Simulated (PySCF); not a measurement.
**C₂H₅BN₂: NMR shifts at several levels of theory**

How much do the NMR shifts of C₂H₅BN₂ (`C#CB(N)N`) depend on the level of theory, and what does each level cost?

Computed with PySCF 2.14.0, with density-fitted response routines of our own, on a single molecule in the gas phase. Atoms are numbered from 0 throughout.

### Step 1. The molecule as given

10 atoms, charge 0, multiplicity 1; geometry from: GFN2-xTB. The atoms were then displaced at random by about 0.01 Å, so the start is not that level's minimum.

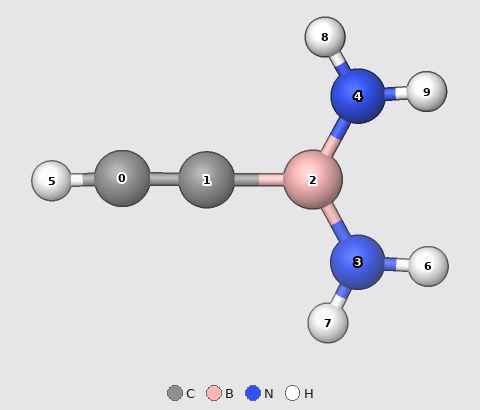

As it starts; carbon grey, boron pink, nitrogen blue, hydrogen white, atoms numbered; sticks join atoms by distance.

### Step 2. Geometry optimisation at PBE0-D3(BJ)/def2-SVP

Job settings and geometry (Å):

```
{"job": {"xc": "PBE0", "basis": "def2-SVP", "d3": "d3bj", "grid": 1, "shake": 0.01, "kind": "geom"}, "charge": 0, "multiplicity": 1}
C      2.454470     0.112380     0.254030
C      1.234640     0.067720     0.124840
B     -0.299310    -0.016810    -0.038930
N     -0.996260     1.167580    -0.173360
N     -0.905680    -1.280300    -0.043670
H      3.475220     0.201090     0.354530
H     -2.018180     1.174300    -0.277290
H     -0.599640     2.084170    -0.179540
H     -0.398280    -2.128560     0.082660
H     -1.896540    -1.402510    -0.124340
```

Started as:

```console
$ OMP_NUM_THREADS=1 python probes_run.py task.json out
```

This one command runs all jobs of the session in turn.

The log of the run:

```text
step   0  E = -213.19401984  max force = 0.061832
step   1  E = -213.19665798  max force = 0.020306
step   2  E = -213.19726176  max force = 0.007917
step   3  E = -213.19770349  max force = 0.010557
step   4  E = -213.19790436  max force = 0.003755
step   5  E = -213.19792444  max force = 0.001064
step   6  E = -213.19793230  max force = 0.000169
optimisation converged
```

Wall time 18 s (1 thread of Arm Neoverse V2, shared host); peak memory 0.39 GiB.

The steps of the relaxation:

| step | energy from step 0 (eV) | largest force component (eV/Å) |
| --- | --- | --- |
| 0 | 0.0000 | 3.1795 |
| 1 | -0.0718 | 1.0442 |
| 2 | -0.0882 | 0.4071 |
| 3 | -0.1002 | 0.5429 |
| 4 | -0.1057 | 0.1931 |
| 5 | -0.1062 | 0.0547 |
| 6 | -0.1065 | 0.0087 |

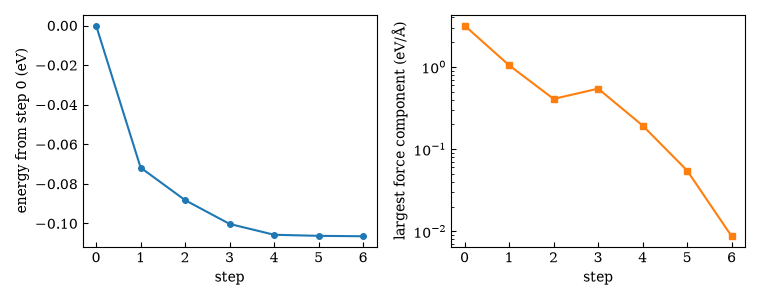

Energy and largest force along the relaxation.

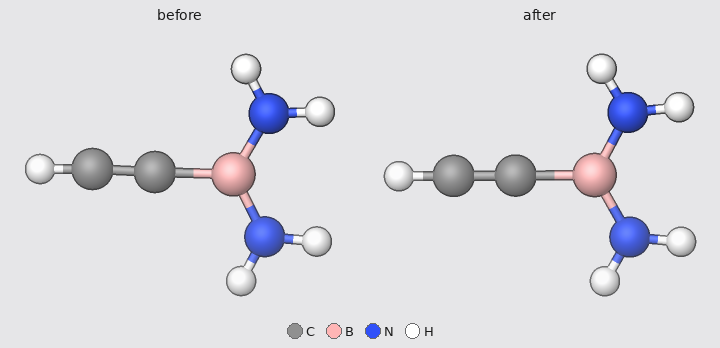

The geometry before (left) and after (right).

Close pairs (by a distance rule), those that changed most:

| bond | before (Å) | after (Å) | change (Å) |
| --- | --- | --- | --- |
| C0–H5 | 1.030 | 1.075 | +0.046 |
| B2–N3 | 1.381 | 1.413 | +0.032 |
| N3–H6 | 1.027 | 1.010 | -0.017 |
| N4–H8 | 0.996 | 1.009 | +0.012 |
| B2–N4 | 1.401 | 1.413 | +0.012 |
| C0–C1 | 1.227 | 1.217 | -0.011 |
| N3–H7 | 0.999 | 1.009 | +0.010 |
| N4–H9 | 1.002 | 1.010 | +0.008 |

The final coordinates are the input of the step that follows.

| at the end point | value |
| --- | --- |
| point group (found at 0.08 Å tolerance) | C2v |
| rotational constants (GHz, main isotopes) | 9.039, 3.659, 2.605 |
| dipole moment (D) | 1.60 |

### Step 3. Nuclear shieldings: PBE0/6-31G*

Job settings and geometry (Å):

```
{"job": {"kind": "nmr", "xc": "PBE0", "basis": "6-31G*", "pop": true}, "charge": 0, "multiplicity": 1}
C      2.438654     0.221381     0.252067
C      1.233457     0.111382     0.124980
B     -0.304136    -0.030282    -0.036159
N     -1.075154     1.143241    -0.194098
N     -0.865932    -1.326938    -0.019272
H      3.503345     0.318659     0.364652
H     -2.079097     1.150786    -0.302690
H     -0.652081     2.058830    -0.200941
H     -0.295366    -2.150212     0.099448
H     -1.853664    -1.517044    -0.109105
```

Method: GIAO PBE0/6-31G* NMR shielding, non-relativistic, gas phase.

The log of the run:

```text
coarse grid: 8488 points
cycle   1  E = -213.2978761393  dE =  5.467e-01  |g| = 5.519e-01  |ddm| = 3.116e+00
cycle   2  E = -213.2750401459  dE =  2.284e-02  |g| = 6.363e-01  |ddm| = 9.629e-01
cycle   3  E = -213.3635363511  dE = -8.850e-02  |g| = 1.868e-01  |ddm| = 6.067e-01
cycle   4  E = -213.3724445163  dE = -8.908e-03  |g| = 4.058e-02  |ddm| = 1.707e-01
cycle   5  E = -213.3728003025  dE = -3.558e-04  |g| = 1.300e-02  |ddm| = 4.106e-02
cycle   6  E = -213.3728439637  dE = -4.366e-05  |g| = 1.027e-03  |ddm| = 1.170e-02
cycle   7  E = -213.3728442128  dE = -2.491e-07  |g| = 3.564e-04  |ddm| = 1.244e-03
final grid: 82472 points
cycle   8  E = -213.3305606687  dE = -1.853e-05  |g| = 7.659e-03  |ddm| = 2.233e-02
cycle   9  E = -213.3305562175  dE =  4.451e-06  |g| = 9.162e-03  |ddm| = 1.195e-02
cycle  10  E = -213.3305740798  dE = -1.786e-05  |g| = 8.407e-04  |ddm| = 6.184e-03
cycle  11  E = -213.3305742484  dE = -1.686e-07  |g| = 3.618e-04  |ddm| = 9.493e-04
cycle  12  E = -213.3305742785  dE = -3.005e-08  |g| = 1.343e-04  |ddm| = 3.912e-04
cycle  13  E = -213.3305742830  dE = -4.558e-09  |g| = 1.222e-05  |ddm| = 1.079e-04
cycle  14  E = -213.3305742830  dE = -3.195e-11  |g| = 5.074e-06  |ddm| = 1.705e-05
converged SCF energy = -213.3305742830

GIAO shielding tensors (ppm)
atom      isotropic    diamagn.    paramagn.     s11        s22        s33       span
  0 C      112.383     273.419    -161.036     44.255     45.954    246.942    202.687
  1 C      112.832     252.585    -139.753     20.361     26.203    291.934    271.573
  2 B       95.878     202.176    -106.298     69.132     97.144    121.356     52.224
  3 N      205.020     319.235    -114.215    153.526    220.366    241.169     87.642
  4 N      205.004     319.238    -114.234    153.490    220.317    241.206     87.716
  5 H       30.063      30.328      -0.265     25.688     25.883     38.618     12.930
  6 H       30.502      29.870       0.632     24.748     27.894     38.865     14.117
  7 H       30.055      29.921       0.134     24.274     28.031     37.859     13.585
  8 H       30.052      29.914       0.138     24.272     28.031     37.853     13.581
  9 H       30.500      29.866       0.633     24.747     27.891     38.861     14.114
```

Run time: 4.8 s. Hardware: 1 thread of Arm Neoverse V2, shared host; peak memory 0.44 GiB.

Shifts follow as δ = σ(reference) − σ, with reference shieldings (ppm) from runs at the same level and on the same kind of geometry: 1H TMS 31.96, 13C TMS 194.1, 15N NH3 259.4, 11B BF3·OEt2 112.3. The references are single molecules in the gas phase, so shifts against H2O, NH3, PH3, H3PO4 or CFCl3 are not on the usual liquid scales and can be off by tens of ppm. Atoms listed in one row are averaged.

| atoms | environment | σ (ppm) | δ (ppm) |
| --- | --- | --- | --- |
| C0 | terminal alkyne carbon | 112.4 | 81.8 |
| C1 | alkyne carbon | 112.8 | 81.3 |
| H5 | hydrogen on a terminal alkyne carbon | 30.06 | 1.90 |
| H6, H7, H8, H9 | hydrogen on a nitrogen bonded to B | 30.28 | 1.69 |
| B2 | boron bonded to C, 2 N | 95.9 | 16.4 |
| N3, N4 | nitrogen bonded to B, 2 H | 205.0 | 54.4 |

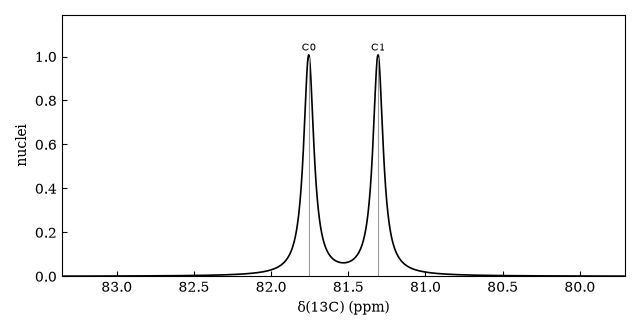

13C lines at the computed shifts, without couplings. Lines are broadened to a width of 0.08 ppm (Lorentzian).

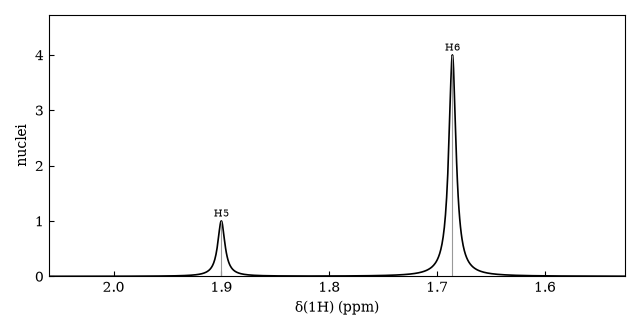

1H lines at the computed shifts, without couplings. Lines are broadened to a width of 0.01 ppm (Lorentzian).

The run also stored atomic charges by several schemes (e):

| atoms | Mulliken | IAO | Hirshfeld | ESP fit |
| --- | --- | --- | --- | --- |
| C0 | -0.31 | -0.21 | -0.13 | -0.31 |
| C1 | -0.04 | -0.15 | -0.12 | -0.27 |
| B2 | 0.41 | 0.28 | 0.15 | 0.86 |
| N3, N4 | -0.82 | -0.59 | -0.25 | -1.16 |

ESP fit charges:

| atom | value (e) |
| --- | --- |
| C0 | -0.31 |
| C1 | -0.27 |
| B2 | 0.86 |
| N3 | -1.15 |
| N4 | -1.16 |
| H5 | 0.27 |
| H6 | 0.44 |
| H7 | 0.44 |
| H8 | 0.44 |
| H9 | 0.44 |

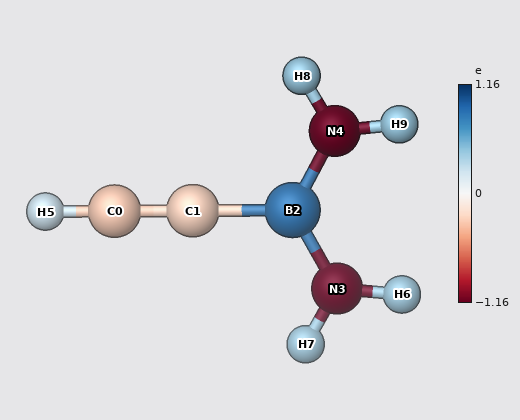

ESP fit charges, as colours on the atoms.

Mayer bond orders: C0–C1 2.74, C1–B2 1.06, B2–N3 1.16, B2–N4 1.16.

### Step 4. Shielding tensors: PBE0/6-311+G(2d,p)

Settings changed since step 3:

```diff
@@ -1,2 +1,2 @@
-{"job": {"kind": "nmr", "xc": "PBE0", "basis": "6-31G*", "pop": true}, "charge": 0, "multiplicity": 1}
+{"job": {"kind": "nmr", "xc": "PBE0", "basis": "6-311+G(2d,p)", "pop": true}, "charge": 0, "multiplicity": 1}
 C      2.438654     0.221381     0.252067
```

With the program's defaults for keys left out, this is: GIAO PBE0/6-311+G(2d,p) NMR shielding, non-relativistic, gas phase.

The log of the run:

```text
coarse grid: 8488 points
cycle   1  E = -213.3550232332  dE =  5.246e-01  |g| = 5.510e-01  |ddm| = 3.362e+00
cycle   2  E = -213.3109306169  dE =  4.409e-02  |g| = 7.086e-01  |ddm| = 1.165e+00
cycle   3  E = -213.4211722828  dE = -1.102e-01  |g| = 1.713e-01  |ddm| = 6.789e-01
cycle   4  E = -213.4281989360  dE = -7.027e-03  |g| = 5.049e-02  |ddm| = 1.306e-01
cycle   5  E = -213.4287376799  dE = -5.387e-04  |g| = 1.704e-02  |ddm| = 3.539e-02
cycle   6  E = -213.4288083281  dE = -7.065e-05  |g| = 1.254e-03  |ddm| = 1.504e-02
cycle   7  E = -213.4288086737  dE = -3.456e-07  |g| = 4.188e-04  |ddm| = 1.781e-03
final grid: 82472 points
cycle   8  E = -213.4164596395  dE = -3.413e-05  |g| = 7.676e-03  |ddm| = 7.516e-02
cycle   9  E = -213.4164529101  dE =  6.729e-06  |g| = 9.661e-03  |ddm| = 1.339e-02
cycle  10  E = -213.4164715508  dE = -1.864e-05  |g| = 9.828e-04  |ddm| = 6.736e-03
cycle  11  E = -213.4164717338  dE = -1.831e-07  |g| = 5.242e-04  |ddm| = 1.154e-03
cycle  12  E = -213.4164717949  dE = -6.108e-08  |g| = 1.882e-04  |ddm| = 3.757e-04
cycle  13  E = -213.4164718040  dE = -9.088e-09  |g| = 1.454e-05  |ddm| = 1.493e-04
cycle  14  E = -213.4164718041  dE = -4.877e-11  |g| = 5.273e-06  |ddm| = 2.591e-05
converged SCF energy = -213.4164718041

GIAO shielding tensors (ppm)
atom      isotropic    diamagn.    paramagn.     s11        s22        s33       span
  0 C       95.967     268.294    -172.326     20.505     23.717    243.680    223.175
  1 C       95.271     270.916    -175.645     -8.558      1.624    292.747    301.305
  2 B       83.998     182.408     -98.411     52.013     87.020    112.960     60.948
  3 N      196.414     318.065    -121.651    135.317    211.646    242.279    106.962
  4 N      196.399     318.064    -121.664    135.285    211.593    242.320    107.036
  5 H       29.445      31.480      -2.036     24.714     24.981     38.639     13.926
  6 H       29.705      31.227      -1.522     24.234     27.322     37.560     13.326
  7 H       29.270      30.923      -1.653     23.800     27.585     36.424     12.624
  8 H       29.267      30.916      -1.649     23.798     27.586     36.417     12.619
  9 H       29.703      31.227      -1.525     24.233     27.319     37.555     13.322
```

It took 12 s on 1 thread of Arm Neoverse V2, shared host; peak memory 0.75 GiB.

In short: δ C1 91.2, C0 90.5, B2 18.4, N3 65.5, H5 2.07, H6 2.02 ppm (means over like atoms).

### Step 5. NMR shieldings: PBE0/def2-SVP

Settings changed since step 4:

```diff
@@ -1,2 +1,2 @@
-{"job": {"kind": "nmr", "xc": "PBE0", "basis": "6-311+G(2d,p)", "pop": true}, "charge": 0, "multiplicity": 1}
+{"job": {"kind": "nmr", "xc": "PBE0", "basis": "def2-SVP", "pop": true}, "charge": 0, "multiplicity": 1}
 C      2.438654     0.221381     0.252067
```

With the program's defaults for keys left out, this is: GIAO PBE0/def2-SVP NMR shielding, non-relativistic, gas phase.

The log of the run:

```text
coarse grid: 8488 points
cycle   1  E = -213.1026120627  dE =  4.945e-01  |g| = 5.246e-01  |ddm| = 3.421e+00
cycle   2  E = -213.0750912707  dE =  2.752e-02  |g| = 6.278e-01  |ddm| = 1.014e+00
cycle   3  E = -213.1617196768  dE = -8.663e-02  |g| = 1.766e-01  |ddm| = 5.816e-01
cycle   4  E = -213.1696749079  dE = -7.955e-03  |g| = 3.968e-02  |ddm| = 1.537e-01
cycle   5  E = -213.1700152673  dE = -3.404e-04  |g| = 1.324e-02  |ddm| = 3.701e-02
cycle   6  E = -213.1700607462  dE = -4.548e-05  |g| = 9.999e-04  |ddm| = 1.368e-02
cycle   7  E = -213.1700609896  dE = -2.433e-07  |g| = 3.490e-04  |ddm| = 1.268e-03
final grid: 82472 points
cycle   8  E = -213.1923470626  dE = -1.707e-05  |g| = 7.237e-03  |ddm| = 2.165e-02
cycle   9  E = -213.1923423063  dE =  4.756e-06  |g| = 8.800e-03  |ddm| = 1.170e-02
cycle  10  E = -213.1923587223  dE = -1.642e-05  |g| = 9.128e-04  |ddm| = 6.300e-03
cycle  11  E = -213.1923589150  dE = -1.927e-07  |g| = 3.973e-04  |ddm| = 9.942e-04
cycle  12  E = -213.1923589542  dE = -3.921e-08  |g| = 1.017e-04  |ddm| = 3.617e-04
cycle  13  E = -213.1923589569  dE = -2.675e-09  |g| = 1.082e-05  |ddm| = 9.320e-05
cycle  14  E = -213.1923589569  dE = -2.501e-11  |g| = 5.596e-06  |ddm| = 1.543e-05
converged SCF energy = -213.1923589569

GIAO shielding tensors (ppm)
atom      isotropic    diamagn.    paramagn.     s11        s22        s33       span
  0 C      108.565     259.882    -151.317     39.138     41.386    245.171    206.032
  1 C      108.164     255.498    -147.334     12.307     20.674    291.512    279.205
  2 B       91.608     207.110    -115.501     63.304     92.375    119.145     55.840
  3 N      209.200     307.119     -97.919    152.479    225.501    249.619     97.140
  4 N      209.185     307.126     -97.941    152.444    225.449    249.662     97.219
  5 H       29.490      32.996      -3.506     24.867     25.030     38.572     13.705
  6 H       29.598      29.842      -0.244     23.897     26.990     37.906     14.009
  7 H       29.203      30.071      -0.867     23.426     27.260     36.923     13.497
  8 H       29.200      30.064      -0.864     23.424     27.259     36.917     13.493
  9 H       29.595      29.838      -0.243     23.897     26.988     37.902     14.006
```

Wall time 5.6 s (1 thread of Arm Neoverse V2, shared host); peak memory 0.48 GiB.

This run: δ C1 85.6, C0 85.2, B2 19.1, N3 60.6, H6 1.94, H5 1.85 ppm (means over like atoms).

### Step 6. NMR shieldings: PBE0/def2-TZVP

Settings changed since step 5:

```diff
@@ -1,2 +1,2 @@
-{"job": {"kind": "nmr", "xc": "PBE0", "basis": "def2-SVP", "pop": true}, "charge": 0, "multiplicity": 1}
+{"job": {"kind": "nmr", "xc": "PBE0", "basis": "def2-TZVP", "pop": true}, "charge": 0, "multiplicity": 1}
 C      2.438654     0.221381     0.252067
```

Level: GIAO PBE0/def2-TZVP NMR shielding, non-relativistic, gas phase.

The log of the run:

```text
coarse grid: 8488 points
cycle   1  E = -213.3694004770  dE =  5.176e-01  |g| = 5.661e-01  |ddm| = 2.723e+00
cycle   2  E = -213.3278958118  dE =  4.150e-02  |g| = 7.114e-01  |ddm| = 9.344e-01
cycle   3  E = -213.4376032356  dE = -1.097e-01  |g| = 1.769e-01  |ddm| = 5.491e-01
cycle   4  E = -213.4451050880  dE = -7.502e-03  |g| = 5.044e-02  |ddm| = 1.115e-01
cycle   5  E = -213.4456416890  dE = -5.366e-04  |g| = 1.675e-02  |ddm| = 3.319e-02
cycle   6  E = -213.4457093264  dE = -6.764e-05  |g| = 1.265e-03  |ddm| = 1.134e-02
cycle   7  E = -213.4457096786  dE = -3.522e-07  |g| = 4.438e-04  |ddm| = 1.420e-03
final grid: 82472 points
cycle   8  E = -213.4320721177  dE = -4.341e-05  |g| = 7.999e-03  |ddm| = 7.997e-02
cycle   9  E = -213.4320654515  dE =  6.666e-06  |g| = 9.899e-03  |ddm| = 1.012e-02
cycle  10  E = -213.4320848229  dE = -1.937e-05  |g| = 1.040e-03  |ddm| = 5.503e-03
cycle  11  E = -213.4320850184  dE = -1.955e-07  |g| = 5.756e-04  |ddm| = 8.162e-04
cycle  12  E = -213.4320850933  dE = -7.489e-08  |g| = 1.925e-04  |ddm| = 3.807e-04
cycle  13  E = -213.4320851028  dE = -9.481e-09  |g| = 1.545e-05  |ddm| = 1.291e-04
cycle  14  E = -213.4320851028  dE = -5.645e-11  |g| = 5.193e-06  |ddm| = 1.874e-05
converged SCF energy = -213.4320851028

GIAO shielding tensors (ppm)
atom      isotropic    diamagn.    paramagn.     s11        s22        s33       span
  0 C       96.368     269.823    -173.455     20.980     24.473    243.652    222.672
  1 C       95.289     267.091    -171.802     -9.031      1.720    293.179    302.210
  2 B       84.504     193.096    -108.592     51.506     87.891    114.116     62.610
  3 N      200.201     316.407    -116.206    142.645    212.864    245.096    102.451
  4 N      200.186     316.409    -116.224    142.610    212.809    245.138    102.528
  5 H       29.473      30.943      -1.470     24.813     25.025     38.581     13.769
  6 H       29.668      30.144      -0.477     24.236     27.183     37.584     13.348
  7 H       29.287      29.994      -0.707     23.788     27.582     36.489     12.701
  8 H       29.284      29.986      -0.703     23.786     27.582     36.483     12.696
  9 H       29.665      30.142      -0.477     24.235     27.180     37.579     13.344
```

It took 14 s on 1 thread of Arm Neoverse V2, shared host; peak memory 0.89 GiB.

In short: δ C1 91.4, C0 90.3, B2 18.1, N3 65.7, H5 2.01, H6 2.01 ppm (means over like atoms).

### Step 7. NMR shieldings: PBE0/cc-pVDZ

Settings changed since step 6:

```diff
@@ -1,2 +1,2 @@
-{"job": {"kind": "nmr", "xc": "PBE0", "basis": "def2-TZVP", "pop": true}, "charge": 0, "multiplicity": 1}
+{"job": {"kind": "nmr", "xc": "PBE0", "basis": "cc-pVDZ", "pop": true}, "charge": 0, "multiplicity": 1}
 C      2.438654     0.221381     0.252067
```

With the program's defaults for keys left out, this is: GIAO PBE0/cc-pVDZ NMR shielding, non-relativistic, gas phase.

The log of the run:

```text
coarse grid: 8488 points
cycle   1  E = -213.2786742325  dE =  5.612e-01  |g| = 5.333e-01  |ddm| = 6.278e+00
cycle   2  E = -213.2498115914  dE =  2.886e-02  |g| = 6.410e-01  |ddm| = 1.817e+00
cycle   3  E = -213.3402484937  dE = -9.044e-02  |g| = 1.779e-01  |ddm| = 9.871e-01
cycle   4  E = -213.3483688123  dE = -8.120e-03  |g| = 3.760e-02  |ddm| = 2.439e-01
cycle   5  E = -213.3486700358  dE = -3.012e-04  |g| = 1.300e-02  |ddm| = 6.159e-02
cycle   6  E = -213.3487145476  dE = -4.451e-05  |g| = 9.753e-04  |ddm| = 2.352e-02
cycle   7  E = -213.3487147747  dE = -2.271e-07  |g| = 3.494e-04  |ddm| = 2.200e-03
final grid: 82472 points
cycle   8  E = -213.3581624021  dE = -1.899e-05  |g| = 7.643e-03  |ddm| = 5.225e-02
cycle   9  E = -213.3581578089  dE =  4.593e-06  |g| = 9.167e-03  |ddm| = 2.476e-02
cycle  10  E = -213.3581756519  dE = -1.784e-05  |g| = 9.927e-04  |ddm| = 1.302e-02
cycle  11  E = -213.3581758827  dE = -2.308e-07  |g| = 4.177e-04  |ddm| = 1.885e-03
cycle  12  E = -213.3581759255  dE = -4.282e-08  |g| = 1.175e-04  |ddm| = 6.179e-04
cycle  13  E = -213.3581759290  dE = -3.513e-09  |g| = 1.194e-05  |ddm| = 1.605e-04
cycle  14  E = -213.3581759291  dE = -3.456e-11  |g| = 5.928e-06  |ddm| = 3.200e-05
converged SCF energy = -213.3581759291

GIAO shielding tensors (ppm)
atom      isotropic    diamagn.    paramagn.     s11        s22        s33       span
  0 C      111.542     263.194    -151.652     42.626     45.372    246.627    204.001
  1 C      111.156     255.930    -144.774     16.126     24.991    292.353    276.227
  2 B       94.666     209.776    -115.110     66.486     94.956    122.557     56.072
  3 N      211.108     304.616     -93.507    154.873    226.207    252.245     97.371
  4 N      211.094     304.624     -93.530    154.837    226.157    252.287     97.450
  5 H       29.387      33.137      -3.750     24.734     24.984     38.443     13.709
  6 H       29.610      29.768      -0.158     23.961     27.124     37.745     13.784
  7 H       29.217      29.965      -0.747     23.454     27.502     36.696     13.242
  8 H       29.214      29.958      -0.743     23.452     27.501     36.690     13.238
  9 H       29.607      29.765      -0.157     23.960     27.121     37.741     13.781
```

Wall time 6 s (1 thread of Arm Neoverse V2, shared host); peak memory 0.5 GiB.

This run: δ C1 85.6, C0 85.2, B2 19.2, N3 62.0, H5 1.90, H6 1.88 ppm (means over like atoms).

### Step 8. Nuclear shieldings: PBE0/cc-pVTZ

Settings changed since step 7:

```diff
@@ -1,2 +1,2 @@
-{"job": {"kind": "nmr", "xc": "PBE0", "basis": "cc-pVDZ", "pop": true}, "charge": 0, "multiplicity": 1}
+{"job": {"kind": "nmr", "xc": "PBE0", "basis": "cc-pVTZ", "pop": true}, "charge": 0, "multiplicity": 1}
 C      2.438654     0.221381     0.252067
```

Level: GIAO PBE0/cc-pVTZ NMR shielding, non-relativistic, gas phase.

The log of the run:

```text
coarse grid: 8488 points
cycle   1  E = -213.3569652489  dE =  5.184e-01  |g| = 5.644e-01  |ddm| = 6.696e+00
cycle   2  E = -213.3191676712  dE =  3.780e-02  |g| = 7.024e-01  |ddm| = 1.790e+00
cycle   3  E = -213.4245033536  dE = -1.053e-01  |g| = 1.784e-01  |ddm| = 1.035e+00
cycle   4  E = -213.4321716362  dE = -7.668e-03  |g| = 4.767e-02  |ddm| = 2.521e-01
cycle   5  E = -213.4326450888  dE = -4.735e-04  |g| = 1.634e-02  |ddm| = 6.829e-02
cycle   6  E = -213.4327086460  dE = -6.356e-05  |g| = 1.255e-03  |ddm| = 2.446e-02
cycle   7  E = -213.4327089852  dE = -3.393e-07  |g| = 4.434e-04  |ddm| = 2.582e-03
final grid: 82472 points
cycle   8  E = -213.4274506806  dE = -5.069e-05  |g| = 8.117e-03  |ddm| = 1.030e-01
cycle   9  E = -213.4274445944  dE =  6.086e-06  |g| = 9.886e-03  |ddm| = 2.492e-02
cycle  10  E = -213.4274636018  dE = -1.901e-05  |g| = 9.965e-04  |ddm| = 1.323e-02
cycle  11  E = -213.4274637858  dE = -1.840e-07  |g| = 5.283e-04  |ddm| = 1.939e-03
cycle  12  E = -213.4274638466  dE = -6.082e-08  |g| = 2.000e-04  |ddm| = 7.618e-04
cycle  13  E = -213.4274638567  dE = -1.014e-08  |g| = 1.577e-05  |ddm| = 2.695e-04
cycle  14  E = -213.4274638568  dE = -5.599e-11  |g| = 5.228e-06  |ddm| = 3.159e-05
converged SCF energy = -213.4274638568

GIAO shielding tensors (ppm)
atom      isotropic    diamagn.    paramagn.     s11        s22        s33       span
  0 C       97.286     259.760    -162.474     22.650     25.366    243.842    221.192
  1 C       96.224     261.741    -165.516     -7.365      3.146    292.892    300.257
  2 B       85.664     195.480    -109.816     52.552     88.942    115.498     62.946
  3 N      200.776     304.823    -104.046    144.475    212.516    245.338    100.862
  4 N      200.763     304.833    -104.070    144.444    212.464    245.380    100.936
  5 H       29.354      30.646      -1.292     24.632     24.873     38.555     13.923
  6 H       29.321      30.706      -1.385     23.764     26.643     37.555     13.791
  7 H       28.910      30.227      -1.317     23.328     26.935     36.467     13.139
  8 H       28.907      30.223      -1.316     23.326     26.935     36.461     13.135
  9 H       29.318      30.703      -1.385     23.763     26.640     37.551     13.788
```

It took 18 s on 1 thread of Arm Neoverse V2, shared host; peak memory 0.94 GiB.

Key values: δ C1 91.1, C0 90.0, B2 17.1, N3 66.0, H6 2.18, H5 1.94 ppm (means over like atoms).

(Part 1 of 2 ends here.)
